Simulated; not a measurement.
# Does disorder add resistance in series? Mo(100) layers with 75 % Re

Two lengths of the disordered region are known. What area resistance does the third give?

Set-up. Plane waves with PAW datasets at their recommended cutoffs (420 eV for most), Fermi-Dirac smearing; ballistic transmission by layer matching. The area resistance is RA = A (h/2e²)(1/T − 1/N), with T the zone-mean transmission per spin and N the lead's channels, both averaged over a few energies near the Fermi level; for magnets each spin is taken apart, with h/e², and the two conduct in parallel. Lateral cell 2x2, PBE, a fresh random draw for each length.

Results; the value marked ? is to be predicted:

| length (Å) | channels N | RA (fΩ m²) |
| --- | --- | --- |
| 6.29 | 6.677 | 0.288 |
| 12.6 | 6.740 | 0.437 |
| 18.9 | 6.635 | ? |

Worked fit:

Ohm's law makes RA linear in the length: the slope is (0.437 − 0.288)/(12.6 − 6.29) = 0.0237 fΩ m² per Å, or 24 µΩ cm. Then 0.437 + 0.0237 × 6.29. Predicted: 0.586 fΩ m².

Check against the run:

0.493 fΩ m², so the prediction is 19 % too high. The three lengths together give 16 µΩ cm. Single draws scatter, and the lead's own channel count shifts by 1.6 % between the runs, which moves RA too; these runs don't part the causes of the miss, and leave the question open.

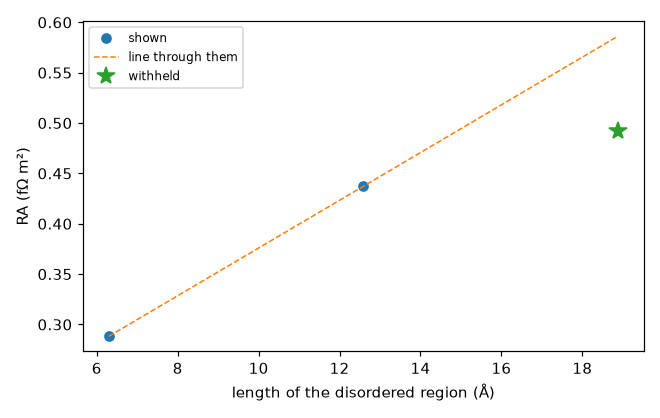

Area resistance against length.

**Limits.** The scatterers repeat sideways with the small cell. The slope is a raw one; a model of isotropic scattering puts it 1.08 times the bulk value over these lengths. Atoms sit unrelaxed on the host's lattice, and the pair may not mix at random in practice. Spin-orbit coupling is left out, which matters for Re.

Wall times in the study that this comes from, which may hold more runs than are used here (SCF and transmission, PBE, k-mesh 4×4×1, cutoff 420 eV), all on 4 threads of Arm Neoverse V2, shared host:

| formula | atoms | wall time |
| --- | --- | --- |
| Re3Mo11 | 56 | 5 min |
| ReMo2 | 72 | 14 min |
| Re9Mo13 | 88 | 21 min |
